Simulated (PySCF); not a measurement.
Consider C$_{10}$H$_{9}$MoNO$_{5}$ (Mo(CNtBu)(CO)5).

Input file:

```
{"job": {"kind": "uv", "xc": "CAM-B3LYP", "basis": "def2-SVPD", "ip": false, "nstates": 10}, "charge": 0, "multiplicity": 1}
Mo    -0.008447    -0.010575    -2.633042
C     -0.018327    -0.000350    -0.522323
N     -0.021676     0.004723     0.648376
C     -0.009367     0.009942     2.078287
C      1.447189     0.102741     2.539393
C     -0.809478     1.223936     2.556109
C     -0.651745    -1.291827     2.563113
H      1.914931     1.026160     2.168741
H      1.487265     0.106749     3.638265
H      2.028025    -0.755071     2.171166
H     -0.816180     1.253454     3.655193
H     -1.848818     1.169870     2.201420
H     -0.361831     2.156489     2.183629
H     -0.090612    -2.163247     2.196127
H     -1.689258    -1.369909     2.207455
H     -0.656175    -1.315801     3.662305
C      0.006128    -0.020423    -4.662309
O      0.017043    -0.025695    -5.808469
C      2.036775    -0.009312    -2.604236
O      3.180806    -0.012359    -2.584332
C     -2.054635    -0.015646    -2.628291
O     -3.198853    -0.016894    -2.620262
C     -0.016453     2.035335    -2.627218
O     -0.019458     3.179657    -2.621471
C      0.001710    -2.056012    -2.605016
O      0.010031    -3.199984    -2.582651
```

Run with:

```sh
OMP_NUM_THREADS=2 python probes_run.py task.json out
```

Geometry: PBE0-D3(BJ)/def2-SVP; core potentials replace the inner electrons of Mo.

All numbers below come from CAM-B3LYP/def2-SVPD, SCF density, gas phase, scalar-relativistic core potentials on the heavy atoms in PySCF.

Question: What will maps of the electron density and electron localisation function show?

Answer: C–O (1.14 Å): ρ at the midpoint is about 4 e/Å³; the ELF peaks at about 0.85 between the atoms (a multiple bond).
C–N (1.17 Å): ρ is about 3.3 e/Å³ halfway; the ELF peaks at about 0.85 between the atoms; a multiple bond.
C–C (1.53 Å): ρ is about 1.7 e/Å³ halfway; the ELF peaks at about 0.95 between the atoms; a shared electron pair.
C–Mo (2.03 Å): ρ is about 0.76 e/Å³ halfway; the ELF peaks at about 0.95 in the valence shell of C, 0.6 Å from its nucleus, and is about 0.20 at the midpoint.

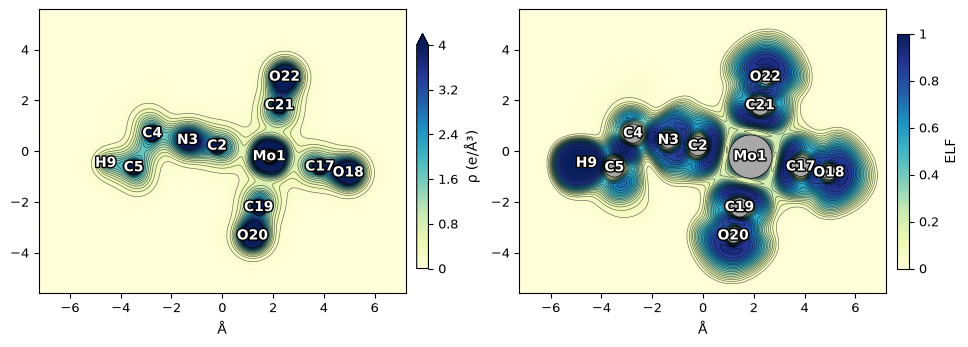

Computed electron density and electron localisation function on the plane of atoms C17, Mo1 and C21, in this order. Grey discs cover the atomic cores in the ELF map. 

The TDDFT CAM-B3LYP/def2-SVPD run behind this (26 atoms in its input) took 2.8 min of wall time on 2 threads of AMD EPYC 9R45, with a peak memory of 4.5 GiB. The host was shared with other jobs.
